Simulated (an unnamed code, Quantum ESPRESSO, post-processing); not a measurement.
# honeycomb BAs, layer by layer, part 3 of 7

Aim: screening, gap and ionisation potential of honeycomb BAs against the number of layers.

Quantum ESPRESSO 7.5; plane-wave DFT, PBE, GBRV ultrasoft pseudopotentials; geometry by the unnamed code with PAW datasets.

So far. Step 3 (Ground state, 1 layer: no field): The run needed 10 iterations to bring the estimated error under 1e-09 Ry. Step 6 (Electrostatic potential, 1 layer): The slope in the vacuum is 0.100 eV/Å for an applied 0.10 V/Å, as it should be.

## Step 7: Band structure, 1 layer: no field

A bands run reads the converged density and follows the path given under K_POINTS.

Contents of n1.f0.bands.in:

```
&control
  prefix = 'n1.f0.bands'
  outdir = './out'
  pseudo_dir = './pseudo'
  calculation = 'bands'
  tefield = .true.
  dipfield = .true.
/
&system
  ibrav = 0
  nat = 2
  ntyp = 2
  ecutwfc = 40
  ecutrho = 200
  occupations = 'smearing'
  smearing = 'fd'
  degauss = 0.004
  edir = 3
  emaxpos = 0.97
  eopreg = 0.04
  eamp = 0.0
  nbnd = 8
/
&electrons
  conv_thr = 1e-07
  mixing_beta = 0.4
  electron_maxstep = 120
  mixing_mode = 'local-TF'
/
ATOMIC_SPECIES
  As  74.9216  as_pbe_v1.uspp.F.UPF
  B   10.8100  b_pbe_v1.4.uspp.F.UPF
CELL_PARAMETERS angstrom
  3.38418207329929 -0.00000000000000 0.00000000000000
  -1.69209103664964 2.93078764650908 0.00000000000000
  0.00000000000000 0.00000000000000 17.00000000000000
ATOMIC_POSITIONS crystal
  As  0.666666666667 0.333333333333 0.500000040287
  B   0.333333333333 0.666666666667 0.499999959713
K_POINTS crystal_b
4
  0.0000000000 0.0000000000 0.0000000000 12
  0.5000000000 0.0000000000 0.0000000000 12
  0.3333333333 0.3333333333 0.0000000000 12
  0.0000000000 0.0000000000 0.0000000000 1
```

Launch:

```bash
cp -r out/n1.f0.save out/n1.f0.bands.save
cp out/n1.f0.xml out/n1.f0.bands.xml
OMP_NUM_THREADS=1 mpirun -n 4 pw.x -nk 4 -in n1.f0.bands.in > n1.f0.bands.out
```

The program printed:

```text
[banner, memory and clock lines left out]
Program PWSCF v.7.5 starts

          URL

     Presently no symmetry can be used with electric field

     Atomic positions and unit cell read from directory:
     ./out/n1.f0.bands.save/

     G-vector sticks info

     bravais-lattice index     =            0
     lattice parameter (alat)  =       6.3952  a.u.
     unit-cell volume          =    1137.8463 (a.u.)^3
     number of atoms/cell      =            2
     number of atomic types    =            2
     number of electrons       =         8.00
     number of Kohn-Sham states=            8
     kinetic-energy cutoff     =      40.0000  Ry
     charge density cutoff     =     200.0000  Ry
     Exchange-correlation=  SLA  PW   PBX  PBC
                           (   1   4   3   4   0   0   0)

     celldm(1)=   6.395177  celldm(2)=   0.000000  celldm(3)=   0.000000
     celldm(4)=   0.000000  celldm(5)=   0.000000  celldm(6)=   0.000000

     crystal axes: (cart. coord. in units of alat)
               a(1) = (   1.000000  -0.000000   0.000000 )
               a(2) = (  -0.500000   0.866025   0.000000 )
               a(3) = (   0.000000   0.000000   5.023370 )

     reciprocal axes: (cart. coord. in units 2 pi/alat)
               b(1) = (  1.000000  0.577350 -0.000000 )
               b(2) = (  0.000000  1.154701 -0.000000 )
               b(3) = ( -0.000000 -0.000000  0.199070 )

     PseudoPot. # 1 for As read from file:
     ./pseudo/as_pbe_v1.uspp.F.UPF
     Pseudo is Ultrasoft + core correction, Zval =  5.0
     Generated by new atomic code, or converted to UPF format
     Using radial grid of  875 points,  6 beta functions with:
                l(1) =   0
                l(2) =   0
                l(3) =   1
                l(4) =   1
                l(5) =   2
                l(6) =   2
     Q(r) pseudized with  8 coefficients,  rinner =    1.300   1.300   1.300
                                                       1.300   1.300

     PseudoPot. # 2 for B  read from file:
     ./pseudo/b_pbe_v1.4.uspp.F.UPF
     Pseudo is Ultrasoft + core correction, Zval =  3.0
     Generated by new atomic code, or converted to UPF format
     Using radial grid of  781 points,  4 beta functions with:
                l(1) =   0
                l(2) =   0
                l(3) =   1
                l(4) =   1
     Q(r) pseudized with  8 coefficients,  rinner =    1.100   1.100   1.100

     atomic species   valence    mass     pseudopotential
     As                5.00    74.92160     As( 1.00)
     B                 3.00    10.81000     B ( 1.00)

     No symmetry found

   Cartesian axes

     site n.     atom                  positions (alat units)
         1        As     tau(   1) = (   0.5000000   0.2886751   2.5116854  )
         2        B      tau(   2) = (  -0.0000000   0.5773503   2.5116850  )

     number of k points=    37  Fermi-Dirac smearing, width (Ry)=  0.0040
                       cart. coord. in units 2pi/alat
        k(    1) = (   0.0000000   0.0000000   0.0000000), wk =   0.0540541
        k(    2) = (   0.0416667   0.0240563   0.0000000), wk =   0.0540541
        k(    3) = (   0.0833333   0.0481125   0.0000000), wk =   0.0540541
        k(    4) = (   0.1250000   0.0721688   0.0000000), wk =   0.0540541
        k(    5) = (   0.1666667   0.0962250   0.0000000), wk =   0.0540541
        k(    6) = (   0.2083333   0.1202813   0.0000000), wk =   0.0540541
        k(    7) = (   0.2500000   0.1443376   0.0000000), wk =   0.0540541
        k(    8) = (   0.2916667   0.1683938   0.0000000), wk =   0.0540541
        k(    9) = (   0.3333333   0.1924501   0.0000000), wk =   0.0540541
        k(   10) = (   0.3750000   0.2165064   0.0000000), wk =   0.0540541
        k(   11) = (   0.4166667   0.2405626   0.0000000), wk =   0.0540541
        k(   12) = (   0.4583333   0.2646189   0.0000000), wk =   0.0540541
        k(   13) = (   0.5000000   0.2886751   0.0000000), wk =   0.0540541
        k(   14) = (   0.4861111   0.3127314   0.0000000), wk =   0.0540541
        k(   15) = (   0.4722222   0.3367877   0.0000000), wk =   0.0540541
        k(   16) = (   0.4583333   0.3608439   0.0000000), wk =   0.0540541
        k(   17) = (   0.4444444   0.3849002   0.0000000), wk =   0.0540541
        k(   18) = (   0.4305556   0.4089564   0.0000000), wk =   0.0540541
        k(   19) = (   0.4166667   0.4330127   0.0000000), wk =   0.0540541
        k(   20) = (   0.4027778   0.4570690   0.0000000), wk =   0.0540541
        k(   21) = (   0.3888889   0.4811252   0.0000000), wk =   0.0540541
        k(   22) = (   0.3750000   0.5051815   0.0000000), wk =   0.0540541
        k(   23) = (   0.3611111   0.5292377   0.0000000), wk =   0.0540541
        k(   24) = (   0.3472222   0.5532940   0.0000000), wk =   0.0540541
        k(   25) = (   0.3333333   0.5773503   0.0000000), wk =   0.0540541
        k(   26) = (   0.3055556   0.5292377   0.0000000), wk =   0.0540541
        k(   27) = (   0.2777778   0.4811252   0.0000000), wk =   0.0540541
        k(   28) = (   0.2500000   0.4330127   0.0000000), wk =   0.0540541
        k(   29) = (   0.2222222   0.3849002   0.0000000), wk =   0.0540541
        k(   30) = (   0.1944444   0.3367877   0.0000000), wk =   0.0540541
        k(   31) = (   0.1666667   0.2886751   0.0000000), wk =   0.0540541
        k(   32) = (   0.1388889   0.2405626   0.0000000), wk =   0.0540541
        k(   33) = (   0.1111111   0.1924501   0.0000000), wk =   0.0540541
        k(   34) = (   0.0833333   0.1443376   0.0000000), wk =   0.0540541
        k(   35) = (   0.0555556   0.0962250   0.0000000), wk =   0.0540541
        k(   36) = (   0.0277778   0.0481125   0.0000000), wk =   0.0540541
        k(   37) = (   0.0000000   0.0000000   0.0000000), wk =   0.0540541

     Dense  grid:    54295 G-vectors     FFT dimensions: (  30,  30, 150)

     Smooth grid:    38847 G-vectors     FFT dimensions: (  25,  25, 135)

     The potential is recalculated from file :
     ./out/n1.f0.bands.save/charge-density

     negative rho (up, down):  1.923E-04 0.000E+00

     Adding external electric field

     Computed dipole along edir(3) :
        Dipole                0.0000 Ry au,          0.0000 Debye
        Dipole field          0.0000 Ry au,

        Potential amp.       -0.0000 Ry
        Total length         30.8403 bohr

     Starting wfcs are    8 randomized atomic wfcs

     Band Structure Calculation
     Davidson diagonalization with overlap

     ethr =  1.25E-09,  avg # of iterations = 55.5

     End of band structure calculation

          k = 0.0000 0.0000 0.0000 (  4889 PWs)   bands (ev):

   -16.5965  -6.6859  -4.3265  -4.3265   0.8466   1.0563   1.9317   2.0405

          k = 0.0417 0.0241 0.0000 (  4881 PWs)   bands (ev):

   -16.5725  -6.6587  -4.4982  -4.3817   0.8825   1.1222   1.9610   2.0852

          k = 0.0833 0.0481 0.0000 (  4877 PWs)   bands (ev):

   -16.5004  -6.5774  -4.9580  -4.5351   0.9721   1.1915   2.0485   2.3105

          k = 0.1250 0.0722 0.0000 (  4897 PWs)   bands (ev):

   -16.3811  -6.4423  -5.5984  -4.7581   1.0405   1.1817   2.1929   2.5347

          k = 0.1667 0.0962 0.0000 (  4875 PWs)   bands (ev):

   -16.2156  -6.3317  -6.2546  -5.0184   0.8796   1.3568   2.3876   2.7499

          k = 0.2083 0.1203 0.0000 (  4887 PWs)   bands (ev):

   -16.0059  -7.1017  -6.0159  -5.2889   0.6575   1.6169   2.5118   2.8342

          k = 0.2500 0.1443 0.0000 (  4881 PWs)   bands (ev):

   -15.7551  -7.8729  -5.7288  -5.5496   0.4329   1.9373   1.9414   3.0296

          k = 0.2917 0.1684 0.0000 (  4885 PWs)   bands (ev):

   -15.4685  -8.6206  -5.7863  -5.3974   0.2262   1.2383   2.3153   3.3978

          k = 0.3333 0.1925 0.0000 (  4879 PWs)   bands (ev):

   -15.1551  -9.3234  -5.9897  -5.0292   0.0482   0.5385   2.7492   3.8288

          k = 0.3750 0.2165 0.0000 (  4869 PWs)   bands (ev):

   -14.8310  -9.9569  -6.1532  -4.6378  -0.1240  -0.0948   3.2360   4.3131

          k = 0.4167 0.2406 0.0000 (  4855 PWs)   bands (ev):

   -14.5261 -10.4861  -6.2726  -4.2519  -0.7099  -0.1991   3.7698   4.8414

          k = 0.4583 0.2646 0.0000 (  4834 PWs)   bands (ev):

   -14.2928 -10.8551  -6.3453  -3.9348  -1.1493  -0.2624   4.3294   5.3904

          k = 0.5000 0.2887 0.0000 (  4850 PWs)   bands (ev):

   -14.2022 -10.9912  -6.3697  -3.8024  -1.3229  -0.2836   4.7219   5.3264

          k = 0.4861 0.3127 0.0000 (  4842 PWs)   bands (ev):

   -14.1962 -10.9859  -6.4202  -3.7932  -1.3252  -0.2143   4.7290   5.3352

          k = 0.4722 0.3368 0.0000 (  4842 PWs)   bands (ev):

   -14.1782 -10.9703  -6.5643  -3.7655  -1.3328  -0.0141   4.7503   5.3616

          k = 0.4583 0.3608 0.0000 (  4846 PWs)   bands (ev):

   -14.1488 -10.9449  -6.7830  -3.7194  -1.3469   0.2982   4.7853   5.4053

          k = 0.4444 0.3849 0.0000 (  4840 PWs)   bands (ev):

   -14.1087 -10.9108  -7.0528  -3.6552  -1.3696   0.6987   4.8329   5.1891

          k = 0.4306 0.4090 0.0000 (  4848 PWs)   bands (ev):

   -14.0591 -10.8696  -7.3510  -3.5733  -1.4040   1.1643   4.8922   4.8932

          k = 0.4167 0.4330 0.0000 (  4836 PWs)   bands (ev):

   -14.0015 -10.8239  -7.6576  -3.4741  -1.4533   1.6734   4.5950   4.9617

          k = 0.4028 0.4571 0.0000 (  4824 PWs)   bands (ev):

   -13.9386 -10.7772  -7.9550  -3.3588  -1.5209   2.2042   4.3185   5.0412

          k = 0.3889 0.4811 0.0000 (  4820 PWs)   bands (ev):

   -13.8734 -10.7342  -8.2265  -3.2290  -1.6090   2.7305   4.0798   5.1335

          k = 0.3750 0.5052 0.0000 (  4838 PWs)   bands (ev):

   -13.8106 -10.7004  -8.4560  -3.0884  -1.7173   3.2139   3.8892   5.2497

          k = 0.3611 0.5292 0.0000 (  4854 PWs)   bands (ev):

   -13.7560 -10.6805  -8.6286  -2.9449  -1.8393   3.5981   3.7525   5.4098

          k = 0.3472 0.5533 0.0000 (  4868 PWs)   bands (ev):

   -13.7170 -10.6750  -8.7335  -2.8192  -1.9540   3.6716   3.8276   5.6029

          k = 0.3333 0.5774 0.0000 (  4884 PWs)   bands (ev):

   -13.7022 -10.6763  -8.7677  -2.7615  -2.0089   3.6454   3.8958   5.7042

          k = 0.3056 0.5292 0.0000 (  4846 PWs)   bands (ev):

   -13.7747 -10.6364  -8.6510  -2.9992  -1.7735   3.7194   3.7398   5.3457

          k = 0.2778 0.4811 0.0000 (  4838 PWs)   bands (ev):

   -13.9988 -10.4491  -8.3596  -3.4692  -1.2857   3.3582   3.9823   4.6833

          k = 0.2500 0.4330 0.0000 (  4854 PWs)   bands (ev):

   -14.3361 -10.0875  -7.9597  -3.9884  -0.6956   2.9450   4.0013   4.2538

          k = 0.2222 0.3849 0.0000 (  4862 PWs)   bands (ev):

   -14.7250  -9.5807  -7.4898  -4.5017  -0.0368   2.5364   3.3651   4.1347

          k = 0.1944 0.3368 0.0000 (  4873 PWs)   bands (ev):

   -15.1183  -8.9624  -6.9756  -4.9834   0.6749   2.1623   2.7937   3.6586

          k = 0.1667 0.2887 0.0000 (  4865 PWs)   bands (ev):

   -15.4870  -8.2589  -6.4393  -5.4182   1.4226   1.8413   2.2945   3.2451

          k = 0.1389 0.2406 0.0000 (  4883 PWs)   bands (ev):

   -15.8144  -7.4920  -5.9051  -5.7967   1.5843   1.8730   2.1743   2.8941

          k = 0.1111 0.1925 0.0000 (  4893 PWs)   bands (ev):

   -16.0907  -6.6858  -6.1125  -5.4016   1.3869   1.5420   2.5193   2.6042

          k = 0.0833 0.1443 0.0000 (  4889 PWs)   bands (ev):

   -16.3099  -6.3616  -5.8761  -4.9616   1.1949   1.3503   2.2784   2.3732

          k = 0.0556 0.0962 0.0000 (  4883 PWs)   bands (ev):

   -16.4685  -6.5413  -5.1259  -4.6187   1.0141   1.2564   2.0872   2.1992

          k = 0.0278 0.0481 0.0000 (  4879 PWs)   bands (ev):

   -16.5644  -6.6497  -4.5518  -4.4010   0.8936   1.1410   1.9707   2.0838

          k = 0.0000 0.0000 0.0000 (  4889 PWs)   bands (ev):

   -16.5965  -6.6859  -4.3265  -4.3265   0.8466   1.0563   1.9317   2.0405

     XML data file, pseudopotentials, collected wavefunctions

```

Read from the output:

* dipole along the normal: 0 e·Å
* valence top, on the run's zero: -2.761 eV
* conduction bottom, on the run's zero: -2.009 eV

Band numbers count within the set of bands kept for display. The electronic bands at the labelled points (eV, zero at the highest filled level of the SCF mesh; v1 is the highest filled band, c1 the lowest empty one):

| point | v3 | v2 | v1 | c1 | c2 | c3 | c4 |
| --- | --- | --- | --- | --- | --- | --- | --- |
| Γ | -3.92 | -1.57 | -1.57 | 3.61 | 3.82 | 4.69 | 4.80 |
| M | -8.23 | -3.61 | -1.04 | 1.44 | 2.48 | 7.48 | 8.09 |
| K | -7.91 | -6.01 | 0.00 | 0.75 | 6.41 | 6.66 | 8.47 |
| Γ | -3.92 | -1.57 | -1.57 | 3.61 | 3.82 | 4.69 | 4.80 |

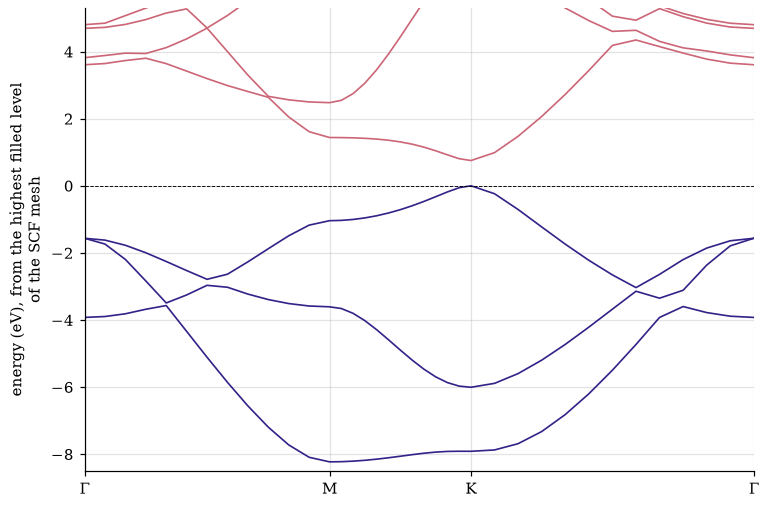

Electronic bands along the path; lines of filled and empty bands in two colours.

Along this path the valence top lies at K and the conduction bottom at K.

## Step 8: Polarisability from the dipole between 0 and 0.1 V/A, 1 layer

Read from the output:

- change of slope in the vacuum: 0.10000 eV/Å
- polarisability a cell: 2.201 Å³
- sheet polarisability 4πα/A: 2.788 Å

Table of change of the potential energy, second field less first by z:

```csv
z (Å),"change of the potential energy, second field less first (eV)"
0,-0.355
1,-0.610
2,-0.510
3,-0.410
4,-0.310
5,-0.210
6,-0.113
7,-0.0320
8,-0.00386
9,0.00385
10,0.0325
11,0.114
12,0.211
13,0.311
14,0.411
15,0.511
16,0.611
```

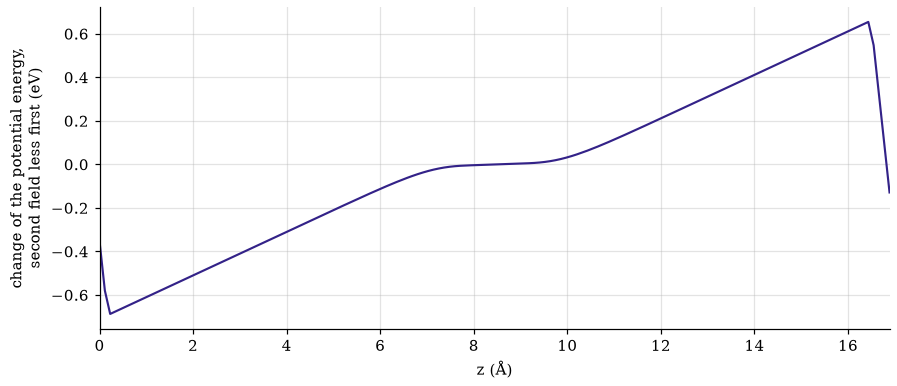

Change of the potential energy, second field less first against z.

(Part 3 of 7 ends here.)

[Logs are printed without paths, hosts, clocks, repeated set-up lines and the standing remarks that a program may print on its own settings, such as how far it seeks lower states.]

[Hosts, paths, dates, database ids (printed as entryN), source tags and the programs' standing remarks are cut or masked in the printed files.]

[Maps of the electrostatic potential energy from the unnamed code leave out the sawtooth potential of an applied field or a dipole correction, so their vacuum need not be flat; planar profiles and work functions include it.]
